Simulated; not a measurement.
# MoCl2O2 (molybdenum dichloride dioxide): methods side by side

The species is MoCl2O2 (5 atoms), meant as a singlet with charge 0. As SMILES, `O=[Mo](=O)(Cl)Cl`. Geometry: optimised at r2SCAN/def2-SVP.

Quantity: the adiabatic ionisation energy (to the doublet cation, shapes relaxed at r2SCAN/def2-SVP, no zero-point term), in eV. The values are calculated.

```
                              level                    kind  program  value (eV)  CPU time (all runs)
     BLYP/def2-SVP (core potential)                     GGA  unnamed       11.14                 20 s
      PBE/def2-SVP (core potential)                     GGA  unnamed       11.37                 20 s
   r2SCAN/def2-SVP (core potential)                meta-GGA  unnamed       11.61                 44 s
  PBE0-D4/def2-SVP (core potential)           global hybrid  unnamed       11.74                 14 s
CAM-B3LYP/def2-SVP (core potential)  range-separated hybrid  unnamed       11.85                 20 s
   B2PLYP/def2-SVP (core potential)           double hybrid  unnamed       12.09                 24 s
      MP2/def2-SVP (core potential)     perturbation theory  unnamed       14.21                 25 s
  CCSD(T)/def2-SVP (core potential)   coupled cluster or CI  unnamed       11.56                 45 s
```

Spin-orbit coupling, which can split open shells on such heavy atoms by tenths of an eV, is left out. The values span 11.14 to 14.21 eV. Spin contamination of the reference (⟨S²⟩ at least 0.1 too high) touches B2PLYP/def2-SVP, MP2/def2-SVP, CCSD(T)/def2-SVP. The coupled-cluster rows rest on a doubtful reference here (large T1 or Brueckner and Hartree–Fock orbitals at odds), and rows may lie in different states. CPU times are rough (shared hosts): they show what a rung costs within a factor of a few.

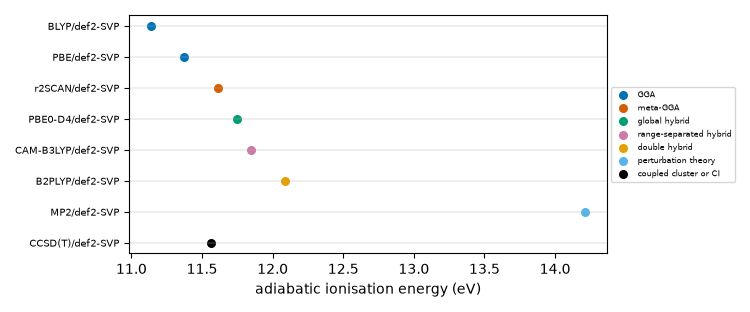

The values of the table, level by level.

Timing: 16 timed runs behind this (inputs of 5 atoms) needed 1.1 to 41 s of wall time each (median 11 s), on one thread of AMD EPYC 9R45 (Zen 5). Launch command of the longest: `dft run molecule.yaml --threads 1 --pin off --max-ram 3480MiB --events-out events.jsonl --progress --plain --runs-dir runs`. The machines were shared, and the program was a development build.
